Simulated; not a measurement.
# Exact exchange and the vertical energy of the triplet above the singlet of C5H9NO (N-methylpyrrolidone (NMP))

The species is C5H9NO (16 atoms), meant as a singlet with charge 0. As SMILES, `CN1CCCC1=O`. Geometry: relaxed at PBE0-D4/def2-TZVP. This is one conformer, not always the lowest.

The vertical energy of the triplet above the singlet y, in eV, basis 6-31G(d); a is the functional's share of exact exchange. Programs: an electronic-structure code.

| functional | program | a | y (eV) |
| --- | --- | --- | --- |
| r2SCAN | unnamed code | 0 | 5.15 |
| PBE | unnamed code | 0 | 5.14 |
| B3LYP | unnamed code | 0.2 | ? |
| PBE0 | unnamed code | 0.25 | 5.25 |
| BHLYP | unnamed code | 0.5 | 5.26 |

Task: Fit y = c + s·a to the known rows and predict B3LYP.

Result: 
1. Means of the 4 rows: a = 0.1875, y = 5.200.
2. Σ(Δa)² = 0.17188, Σ(Δa·Δy) = 0.0425, so the slope is 0.0425/0.17188 = 0.24727.
3. Intercept: 5.200 − (0.24727) × 0.1875 = 5.154. The largest residual of the fit is 0.034.
4. B3LYP: 5.154 + (0.24727) × 0.2 = 5.20 eV.

The run gave 5.24 eV, so the prediction is off by -0.04 eV, about the largest residual.

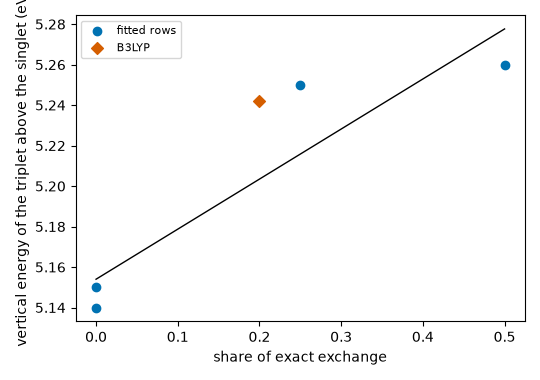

The fitted line, with the withheld row.

Run times: 10 timed runs behind this (inputs of 16 atoms) took 16 to 87 s of wall time each (median 40 s), on one thread of Arm Neoverse V2. Launch command of the longest: `dft run run.yaml --threads 1 --pin off --max-ram 3480MiB --events-out events.jsonl --progress --plain --runs-dir runs`. The hosts were shared, and the program was a development build.
